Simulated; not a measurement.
# SnH5CN2Cl3 (Amm2): the gap under strain at three levels

Does the cheap functional get the change of gap under strain right for SnH5CN2Cl3 (Amm2)?

Calculated with an electronic-structure code; a semilocal functional, HSE06 and G0W0, plane waves, PAW.

## Step 1: The structure

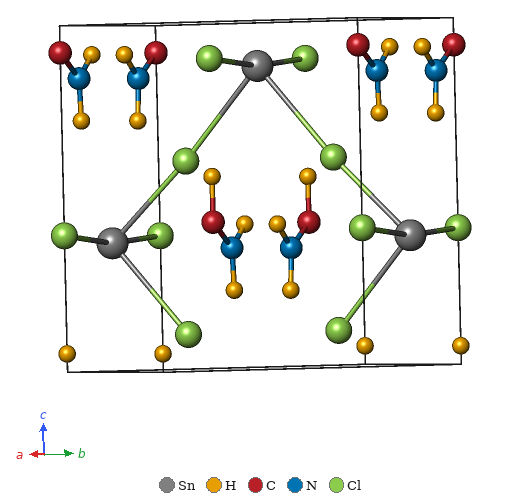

The cell as given, slightly off an axis (tin grey, hydrogen orange, carbon red, nitrogen blue, chlorine green). This picture shows the conventional cell, with its axes. Bonds to atoms that aren't drawn are left out. Some periodic images of atoms are drawn too.

As a file:

```cif
data_structure
_symmetry_space_group_name_H-M 'P 1'
_symmetry_Int_Tables_number 1
_cell_length_a 6.0405
_cell_length_b 5.6699
_cell_length_c 5.6699
_cell_angle_alpha 85.788
_cell_angle_beta 90.000
_cell_angle_gamma 90.000
_cell_volume 193.67
loop_
_atom_site_label
_atom_site_type_symbol
_atom_site_fract_x
_atom_site_fract_y
_atom_site_fract_z
_atom_site_occupancy
Sn1 Sn 0.50000 0.37225 0.37225 1
H2 H 0.20550 0.72551 0.72551 1
H3 H 0.79450 0.72551 0.72551 1
H4 H 0.32968 0.91618 0.91618 1
H5 H 0.67032 0.91618 0.91618 1
H6 H 0.00000 0.05332 0.05332 1
C7 C 0.00000 0.92172 0.92172 1
N8 N 0.19109 0.84758 0.84758 1
N9 N 0.80891 0.84758 0.84758 1
Cl10 Cl 0.50000 0.85581 0.35121 1
Cl11 Cl 0.50000 0.35121 0.85581 1
Cl12 Cl 0.00000 0.39395 0.39395 1
```

The start is the Materials Project's (PBE, PBE+U or r2SCAN) relaxed structure.

## Step 2: Unstrained: relaxing the ions

A relaxation at this level of theory: leftover forces would pass straight into the levels.

This step: DFT, PBE, plane waves, PAW; PAW set soft_1.

input.yaml reads:

```yaml
crystal:
  lattice:
    - [6.040487, 0.0, 0.0]
    - [0.0, 3.859191, 4.153885]
    - [0.0, -3.859191, 4.153885]
  atoms:
    - { symbol: Sn, position: [0.5, 0.372251, 0.372251] }
    - { symbol: H, position: [0.205496, 0.725508, 0.725508] }
    - { symbol: H, position: [0.794504, 0.725508, 0.725508] }
    - { symbol: H, position: [0.329683, 0.916176, 0.916176] }
    - { symbol: H, position: [0.670317, 0.916176, 0.916176] }
    - { symbol: H, position: [0.0, 0.053322, 0.053322] }
    - { symbol: C, position: [0.0, 0.921717, 0.921717] }
    - { symbol: "N", position: [0.191086, 0.847581, 0.847581] }
    - { symbol: "N", position: [0.808914, 0.847581, 0.847581] }
    - { symbol: Cl, position: [0.5, 0.855812, 0.351215] }
    - { symbol: Cl, position: [0.5, 0.351215, 0.855812] }
    - { symbol: Cl, position: [0.0, 0.393951, 0.393951] }
kpoints:
  mp_grid: { grid: [4, 4, 4] }
hamiltonian:
  xc: pbe
  pseudopotentials: { kind: paw, paw: { folder: soft_1 } }
scf:
  occupations: { method: fermi_dirac, width: 0.02 }
relax:
  f_tol: 0.01
```

On the command line:

```bash
> dft run input.yaml --threads 2 --pin off --max-ram 92160MiB --backend cuda --events-out ev --progress --plain --runs-dir out --devices 1 --max-vram 13GiB
```

Numbers of over 12 decimals in the logs are rounded to 6 here.

What it wrote:

```text
GPUs: using 1 of 1 available (devices: 1).
Engine: dft, x86_64-unknown-linux-gnu
Pseudopotentials: kind: paw
Pseudopotential: Sn, paw, valence charge 14, recommended cutoff 420 eV (normal), soft_1/Sn.paw
Pseudopotential: H, paw, valence charge 1, recommended cutoff 420 eV (normal), soft_1/H.paw
Pseudopotential: C, paw, valence charge 4, recommended cutoff 420 eV (normal), soft_1/C.paw
Pseudopotential: N, paw, valence charge 5, recommended cutoff 420 eV (normal), soft_1/N.paw
Pseudopotential: Cl, paw, valence charge 7, recommended cutoff 420 eV (normal), soft_1/Cl.paw
Functional definition: PBE
  parameter kappa = 0.804
  parameter beta = 0.066725
  exchange = pbe_x(kappa = kappa, mu = beta*pi^2/3)
  correlation = pbe_c(beta = beta)
device memory: the entry about to start is reckoned to put 2.0 GiB on a device that reports 25.8 GiB free (of which the cap on the GPU budget leaves the run 13.0 GiB)
GPU FFT provider: cuFFT
GPU libraries: cuBLAS 13.8.2, cuFFT 12.4.0, cuSOLVER 12.3.4
Crystal: 12 atoms, lattice volume = 193.666 Å³
Basis set: ecut = 420 eV, 3785 PW (Γ), exchange–correlation on 90×80×80 points (8 copies of the dense FFT grid, shifted against one another)
Bands: 39, of which v1, the nominal top of the filled ones, is band 27 counted from 1 (26 counted from 0)
Symmetry: 4 space group operations
Space group: Amm2 (ITA 38), of the structure as read, at distance tolerance 5.8e-5 Å
k-points: 21 of 64 (time reversal used)
Non-local potential: Sn, projectors of the file, l = 0: 2, l = 1: 2, l = 2: 2, l = 3: 1
Non-local potential: H, projectors of the file, l = 0: 2, l = 1: 1
Non-local potential: C, projectors of the file, l = 0: 2, l = 1: 2, l = 2: 1
Non-local potential: N, projectors of the file, l = 0: 2, l = 1: 2, l = 2: 1
Non-local potential: Cl, projectors of the file, l = 0: 2, l = 1: 2, l = 2: 1
PAW form: soft (Blöchl's): semilocal exchange-correlation on the pseudo side does not see the compensation charge
PAW one-centre angular grid: Sn, 590 points (default); XC on 64 Gauss nodes
PAW one-centre angular grid: H, 110 points (default); XC on 64 Gauss nodes
PAW one-centre angular grid: C, 110 points (default); XC on 64 Gauss nodes
PAW one-centre angular grid: N, 110 points (default); XC on 64 Gauss nodes
PAW one-centre angular grid: Cl, 110 points (default); XC on 64 Gauss nodes
Initial density: superposition of atomic densities (chi_scale 0.1, normalization cell), built separately for each of the 2 bonded fragments (scf.initial_density.interfragment_charge_transfer: auto; true builds it for the cell as a whole; a typed value also counts as a typed key of the start: scf.initial_density.chi_scale says what that changes, if anything)
Initial wavefunctions: pseudopotential atomic-orbital guess
[...]
relax step   2: F+E_penalty+E_count = -10367.43050508 eV  Δ(F+E_penalty+E_count) = -2.420e-3 eV  max|allowed force component| = 1.068e-1 eV/Å  Δτ_max = 0.0390 Å  (6 SCF iters, dr2 threshold 5.66e-7 eV, accepted)
[...]
relax step   5: F+E_penalty+E_count = -10367.43781849 eV  Δ(F+E_penalty+E_count) = -6.087e-4 eV  max|allowed force component| = 1.913e-2 eV/Å  Δτ_max = 0.0406 Å  (6 SCF iters, accepted)
[...]
relax step   9: F+E_penalty+E_count = -10367.43848302 eV  Δ(F+E_penalty+E_count) = -4.357e-8 eV  max|allowed force component| = 9.009e-3 eV/Å  Δτ_max = 0.0000 Å  (2 SCF iters, accepted)
SCF converged after 2 iterations
Free energy (F): -10367.438483 eV
Harris-Foulkes:  -10367.438483 eV  (|F-HF|=3.84e-8)
Internal energy: -10367.438483 eV  (E = F + TS)
E sigma→0 (E₀):  -10367.438483 eV
Fermi energy:    3.370041 eV
--- Per-component energies (eV) ---
  E_band       = -413.031386
  E_kinetic    = 1037.708973
  E_local      = -3381.462960  (includes V_loc(G=0)·N_el)
  E_nonlocal   = 335.982232
  E_hartree    = 1333.782789
  E_xc         = -654.680031
  E_vxc        = -689.649761  (∫ρ·V_xc dr)
  E_paw        = -6705.812599  (= ΣΔE_a)
  E_vpaw       = -383.171268  (= ΣTr[D̂ρ^β])
  E_aug_tail   = -0.002694  (compensation charges beyond the density's cutoff)
  E_ewald      = -2332.954193
  E_smearing   = -0.000000  (= −TS)
  E_closure    = -0.000000  (closes the sum)
  Σ components = -10367.438483   (vs F -10367.438483, Δ=0.00e0)
--- Forces (eV/Å), atoms counted from 1 ---
  atom   1  Sn    -0.00000000     0.00000000    -0.00388545
  atom   2  H      0.00020622    -0.00000000     0.00185641
  atom   3  H     -0.00020622    -0.00000000     0.00185641
  atom   4  H      0.00491809    -0.00000000     0.00152620
  atom   5  H     -0.00491809     0.00000000     0.00152620
  atom   6  H     -0.00000000     0.00000000     0.00198918
  atom   7  C      0.00000000    -0.00000000    -0.00116679
  atom   8  N     -0.00900881     0.00000000    -0.00565415
  atom   9  N      0.00900881    -0.00000000    -0.00565415
  atom  10  Cl     0.00000000     0.00078686     0.00488607
  atom  11  Cl     0.00000000    -0.00078686     0.00488607
  atom  12  Cl    -0.00000000     0.00000000    -0.00215791
  max |Σ_I F_I| component: 8.09e-6 eV/Å
--- Relaxed structure (9 steps of the walk, 9 accepted, 0 SCFs on fresh bases) ---
  F+E_penalty+E_count = -10367.43848302 eV   max|allowed force component| = 9.009e-3 eV/Å
  atoms:
    - { symbol: Sn, position: [0.5, 0.379147, 0.379147] }
    - { symbol: H, position: [0.204023, 0.723672, 0.723672] }
    - { symbol: H, position: [0.795977, 0.723672, 0.723672] }
    - { symbol: H, position: [0.329589, 0.914518, 0.914518] }
    - { symbol: H, position: [0.670411, 0.914518, 0.914518] }
    - { symbol: H, position: [0, 0.051783, 0.051783] }
    - { symbol: C, position: [0, 0.920262, 0.920262] }
    - { symbol: N, position: [0.190807, 0.846049, 0.846049] }
    - { symbol: N, position: [0.809193, 0.846049, 0.846049] }
    - { symbol: Cl, position: [0.5, 0.845809, 0.348245] }
    - { symbol: Cl, position: [0.5, 0.348245, 0.845809] }
    - { symbol: Cl, position: [0, 0.413073, 0.413073] }
```

Elapsed: 23 s, on 1 × NVIDIA H100 80GB HBM3 (shared by 6 runs) with 2 threads of AMD EPYC 7R13 (Zen 3), shared host; peak memory 1 GiB; 22 s of CPU time.

Relaxation path:

| step | energy less that of the first step (eV) | largest force component (eV/Å) |
| --- | --- | --- |
| 1 | 0.0000 | 0.0952 |
| 2 | -0.0024 | 0.1068 |
| 3 | -0.0086 | 0.0231 |
| 4 | -0.0091 | 0.0209 |
| 5 | -0.0097 | 0.0191 |
| 6 | -0.0100 | 0.0467 |
| 7 | -0.0104 | 0.0267 |
| 8 | -0.0104 | 0.0091 |
| 9 | -0.0104 | 0.0090 |

The run keeps the 4 symmetry operations that it works with, so distortions that break them were not tested.

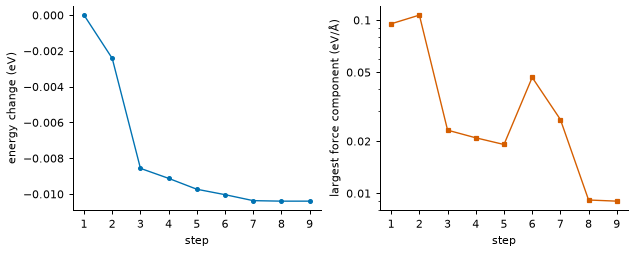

Energy and largest force along the relaxation.

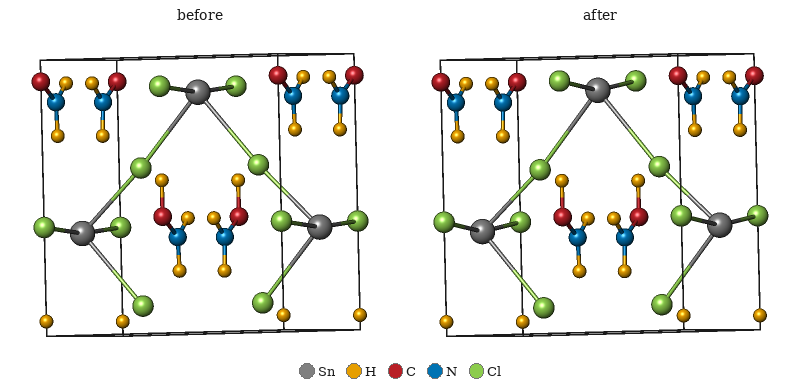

The structure before and after the relaxation, drawn at the same scale. Bonds to atoms that aren't drawn are left out.

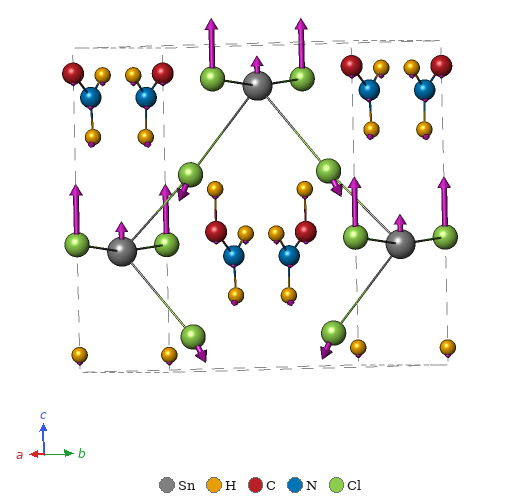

Displacements in the relaxation, exaggerated; the longest in the cell stands for 0.16 Å. Bonds to atoms that aren't drawn are left out. Some periodic images of atoms are drawn too.

The atoms that moved most (Å):

| atom | dx | dy | dz | length |
| --- | --- | --- | --- | --- |
| Cl12 | 0.000 | 0.000 | 0.159 | 0.159 |
| Cl10 | 0.000 | -0.027 | -0.054 | 0.060 |
| Cl11 | 0.000 | 0.027 | -0.054 | 0.060 |
| Sn1 | 0.000 | 0.000 | 0.057 | 0.057 |
| H3 | 0.009 | 0.000 | -0.015 | 0.018 |
| H2 | -0.009 | 0.000 | -0.015 | 0.018 |
| H5 | 0.001 | 0.000 | -0.014 | 0.014 |
| H4 | -0.001 | 0.000 | -0.014 | 0.014 |

## Step 3: Unstrained: PBE

input.yaml reads:

```yaml
crystal:
  lattice:
    - [6.040487, 0.0, 0.0]
    - [0.0, 3.859191, 4.153885]
    - [0.0, -3.859191, 4.153885]
  atoms:
    - { symbol: Sn, position: [0.5, 0.3791473433, 0.3791473433] }
    - { symbol: H, position: [0.2040232191, 0.7236718177, 0.7236718177] }
    - { symbol: H, position: [0.7959767809, 0.7236718177, 0.7236718177] }
    - { symbol: H, position: [0.329588876, 0.9145182277, 0.9145182277] }
    - { symbol: H, position: [0.670411124, 0.9145182277, 0.9145182277] }
    - { symbol: H, position: [0.0, 0.0517828811, 0.0517828811] }
    - { symbol: C, position: [0.0, 0.9202618522, 0.9202618522] }
    - { symbol: "N", position: [0.1908067308, 0.8460492313, 0.8460492313] }
    - { symbol: "N", position: [0.8091932692, 0.8460492313, 0.8460492313] }
    - { symbol: Cl, position: [0.5, 0.8458089138, 0.3482450316] }
    - { symbol: Cl, position: [0.5, 0.3482450316, 0.8458089138] }
    - { symbol: Cl, position: [0.0, 0.4130734247, 0.4130734247] }
kpoints:
  mp_grid: { grid: [4, 4, 4] }
  band_path:
    path:
      - [0.0, 0.0, 0.0]
      - [0.0, 0.5, 0.5]
      - [0.0, 0.53421382, 0.46578618]
      - [0.0, 0.46578618, -0.46578618]
      - [0.5, 0.0, 0.0]
      - [0.5, 0.46578618, -0.46578618]
      - [0.5, 0.53421382, 0.46578618]
      - [0.5, 0.5, 0.5]
    npoints: 1
hamiltonian:
  xc: pbe
  pseudopotentials: { kind: paw, paw: { folder: soft_1 } }
scf:
  occupations: { method: fermi_dirac, width: 0.02 }
  n_extra_bands: 8
output:
  eigenvalues: true
  forces: true
  stress: true
```

What it wrote:

```text
[...]
GPUs: using 1 of 1 available (devices: 1).
[...]
GPU FFT provider: cuFFT
GPU libraries: cuBLAS 13.8.2, cuFFT 12.4.0, cuSOLVER 12.3.4
Crystal: 12 atoms, lattice volume = 193.666 Å³
Basis set: ecut = 420 eV, 3785 PW (Γ), exchange–correlation on 90×80×80 points (8 copies of the dense FFT grid, shifted against one another)
Bands: 35, of which v1, the nominal top of the filled ones, is band 27 counted from 1 (26 counted from 0)
Symmetry: 4 space group operations
[...]
k-points: 21 of 64 (time reversal used)
[...]
GPU buffer pool allocated for 72000 grid points (all kernels)
[...]
SCF iter   1: F=—  HF=-10370.258091 eV  |F-HF|=—  |Δ(HF+E_count)|=         —  Δρ=7.30e-2  dr2=8.96e0  ethr=3.10e-3  ⟨swp⟩=9.3  Hψ=3940  notcnv=0
[...]
SCF iter   9: F=-10367.438483 eV  HF=-10367.438483 eV  |F-HF|=4.15e-8  |Δ(HF+E_count)|=   8.42e-7  Δρ=3.79e-6  dr2=3.12e-8  ethr=1.85e-10  ⟨swp⟩=15.5  Hψ=4947  notcnv=0
SCF 1 converged in 9 iterations: F = -10367.438483 eV  dr2 = 3.12e-8
[...]
NSCF: frozen V_eff on 8 k-points
SCF converged after 9 iterations
Free energy (F): -10367.438483 eV
[...]
Internal energy: -10367.438483 eV  (E = F + TS)
E sigma→0 (E₀):  -10367.438483 eV
Fermi energy:    3.370052 eV
[...]
--- Forces (eV/Å), atoms counted from 1 ---
  atom   1  Sn    -0.00000000     0.00000000    -0.00394321
  atom   2  H      0.00023065    -0.00000000     0.00184681
  atom   3  H     -0.00023065    -0.00000000     0.00184681
  atom   4  H      0.00491749    -0.00000000     0.00152309
  atom   5  H     -0.00491749     0.00000000     0.00152309
  atom   6  H     -0.00000000     0.00000000     0.00201150
  atom   7  C      0.00000000    -0.00000000    -0.00121140
  atom   8  N     -0.00899870     0.00000000    -0.00566065
  atom   9  N      0.00899870    -0.00000000    -0.00566065
  atom  10  Cl     0.00000000     0.00078193     0.00487327
  atom  11  Cl     0.00000000    -0.00078193     0.00487327
  atom  12  Cl    -0.00000000     0.00000000    -0.00213573
  max |Σ_I F_I| component: 1.14e-4 eV/Å
--- Stress (GPa, compression-positive) ---
        0.431125      -0.000000      -0.000000
       -0.000000       0.669075       0.000000
       -0.000000       0.000000       0.981494
  P = ⅓ Tr σ = 0.6939 GPa (6.939 kbar)
--- Band table (eV; the first three rows and the last of 21) ---
  k-point 0: bands = [... 23 lower, -0.0084, 0.3308, 0.5694, 0.7701, 5.4748, 6.4569, 7.0194, 7.6135, ... 4 higher]
  k-point 1: bands = [... 23 lower, 0.0834, 0.3613, 0.6364, 0.7509, 5.4817, 6.5203, 6.7831, 6.8574, ... 4 higher]
  k-point 2: bands = [... 23 lower, 0.4274, 0.4508, 0.6846, 1.1407, 5.1767, 5.5094, 6.6062, 7.3954, ... 4 higher]
  k-point 20: bands = [... 23 lower, 0.2046, 0.6115, 0.8799, 2.6438, 4.0963, 4.5689, 4.6348, 5.6847, ... 4 higher]
```

Wall time 12 s (1 × NVIDIA H100 80GB HBM3 (shared by 6 runs) with 2 threads); peak memory 0.96 GiB; 10 s of CPU time.

Numbers from this step:

```
pressure             : 0.6939 GPa
gap                  : 1.452 eV
valence top at       : T
conduction bottom at : T
least direct gap     : 1.452 eV
```

The gap is direct, at (0.500, 0.500, 0.500).

## Step 4: Unstrained: G0W0

G0W0 replaces the xc potential by the self-energy, built once from these orbitals. Only a window of levels is corrected, while the sums run over the empty bands that the input names. This step takes PAW set soft_1 files.

This step: G0W0 on PBE, plane waves, PAW; PAW set soft_1.

input.yaml, the sections that differ from step 3:

```yaml
kpoints:
  mp_grid: { grid: [2, 2, 2] }
scf:
  occupations: { method: fixed }
gw:
  n_empty_bands: 728
  ecut_chi: 140
  qp_bands: [v4, c4]
  qp_kpoints: band_edges
  screening: { model: contour_deformation }
# crystal, hamiltonian: as in step 3
# output: removed
```

What it wrote:

```text
GPUs: using 1 of 1 available (devices: 1).
[...]
GPU FFT provider: cuFFT
GPU libraries: cuBLAS 13.8.2, cuFFT 12.4.0, cuSOLVER 12.3.4
Crystal: 12 atoms, lattice volume = 193.666 Å³
Basis set: ecut = 420 eV, 3785 PW (Γ)
Bands: 39, of which v1, the nominal top of the filled ones, is band 27 counted from 1 (26 counted from 0)
Symmetry: 4 space group operations
[...]
k-points: 6 of 8
[...]
GPU buffer pool allocated for 72000 grid points (all kernels)
[...]
SCF iter   1: F=—  HF=-10369.823110 eV  |F-HF|=—  |Δ(HF+E_count)|=         —  Δρ=7.30e-2  dr2=8.90e0  ethr=3.10e-3  ⟨swp⟩=5.0  Hψ=908  notcnv=0  defer=56
[...]
SCF iter   9: F=-10367.032236 eV  HF=-10367.032236 eV  |F-HF|=2.11e-8  |Δ(HF+E_count)|=   4.85e-7  Δρ=2.21e-6  dr2=1.03e-8  ethr=1.85e-10  ⟨swp⟩=15.2  Hψ=1498  notcnv=0
SCF 1 converged in 9 iterations: F = -10367.032236 eV  dr2 = 1.03e-8
[...]
G₀W₀ screening: q 1/6
[... further progress lines ...]
[...]
SCF converged after 9 iterations
Free energy (F): -10367.032236 eV
[...]
Internal energy: -10367.032236 eV  (E = F + TS)
E sigma→0 (E₀):  -10367.032236 eV
Fermi energy:    2.654142 eV
[...]
--- Band table (eV; the first three rows and the last of 6) ---
  k-point 0: bands = [... 23 lower, 0.0348, 0.3789, 0.6127, 0.8170, 5.4898, 6.4699, 7.0050, 7.6090, ... 8 higher]
  k-point 1: bands = [... 23 lower, 0.4680, 0.4884, 0.7308, 1.1642, 5.1547, 5.5221, 6.5954, 7.4095, ... 8 higher]
  k-point 2: bands = [... 23 lower, 0.4074, 0.5926, 0.7047, 2.1342, 4.6107, 4.6765, 5.6696, 6.1860, ... 8 higher]
  k-point 5: bands = [... 23 lower, 0.2510, 0.6562, 0.9275, 2.6541, 4.0687, 4.5459, 4.6102, 5.6990, ... 8 higher]
--- G₀W₀: contour deformation, 7 samples at zero and on the imaginary axis and 1 off it, 8 q-points, 728 empty bands' worth ---
  eigenvalues of the whole cell's RPA ε∞ on this k-mesh (on a slab, of 1 + 4πα/V) = 6.7256, 7.4025, 7.6801; static W/v taken at q = 0 is 0.137814
  gw.qp_kpoints: band_edges: 6 of 6 stored k-points solved, in 1 pass; an edge of the gap read off the rows below is read off those points alone
  `?` marks the rows in doubt; gw_qp.tsv's column doubts and the gw_qp event give each row's grounds
    ik  band        ε_KS         Σx   Σc(E_QP)       V_xc       Z   E_QP_lin       E_QP  E_QP is
     0    24      0.0348   -20.4295     3.4908   -15.8285  0.7023    -1.1503    -1.0754  root
     0    25      0.3789   -20.4822     3.2512   -16.2311  0.7004    -0.6760    -0.6211  root
     0    26      0.6127   -20.0562     3.3493   -15.6356  0.6976    -0.5279    -0.4586  root
     0    27      0.8170   -20.4261     3.4939   -15.8244  0.6971    -0.3675    -0.2908  root
     0    28      5.4898    -8.7785    -4.3602   -14.2940  0.7476     6.7179     6.6450  root
     0    29      6.4699    -5.7169    -4.1185   -10.3426  0.7714     6.9862     6.9770  root
     0    30      7.0050    -9.1273    -4.4289   -13.9515  0.7079     7.4065     7.4002  root
     0    31      7.6090    -7.2807    -4.2670   -11.9192  0.7354     7.9870     7.9806  root
[...]
4    30      5.6272    -9.1772    -4.5461   -14.9778  0.7433     6.9838     6.8818  root ?
[...]
5    27      2.6541   -19.2940     1.3581   -17.1411  0.7353     1.8345     1.8594  root
     5    28      4.0687    -7.0328    -3.7460   -11.0576  0.7592     4.3500     4.3475  root
     5    29      4.5459    -7.9086    -3.9317   -12.1912  0.7557     4.9010     4.8967  root
     5    30      4.6102    -7.3994    -3.9115   -11.6439  0.7556     4.9471     4.9433  root
     5    31      5.6990    -9.3514    -4.6158   -15.2555  0.7416     7.1038     6.9872  root ?
```

Run time: 35 s. Hardware: 1 × NVIDIA H100 80GB HBM3 (shared by 6 runs) with 2 threads; peak memory 1.9 GiB.

This step gave:

| Quantity | Value |
| --- | --- |
| bands summed | 755 |
| RPA ε∞ on this mesh (eigenvalues) | 6.726, 7.402, 7.680 |
| plane waves in the screening matrix | 717 |
| q-points in the mesh | 8 |
| G0W0 gap on the mesh | 2.488 eV |
| k of the valence top | -0.5, -0.5, -0.5 |
| k of the conduction bottom | -0.5, -0.5, -0.5 |
| starting gap on the mesh | 1.415 eV |
| Z at the valence top | 0.7353 |
| Z at the conduction bottom | 0.7592 |
| least direct G0W0 gap on the computed points | 2.488 eV |

The gap on the mesh goes from 1.41 eV to 2.49 eV, a correction of +1.07 eV. Between the two edge states, bare exchange in place of the xc potential would open the gap by 6.18 eV, and correlation takes back 5.10 eV. The start differs from the 1.45 eV found before because the density comes from another mesh.

(Part 1 of 5 ends here.)

[Paths, hosts, dates, memory and timing lines, banners, echoed tables and standing remarks are left out of the program output.]

[Logs are printed without paths, hosts, clocks, repeated set-up lines and the standing remarks that a program may print on its own settings, such as how far it seeks lower states.]

[Runs of the session that timed out or met a known fault of the program may be left out.]

[Cells called generated may have been cut or substituted from an entry of the Crystallography Open Database or the Materials Project.]

[Hosts, paths, dates, database ids (printed as entryN), source tags and the programs' standing remarks are cut or masked in the printed files.]
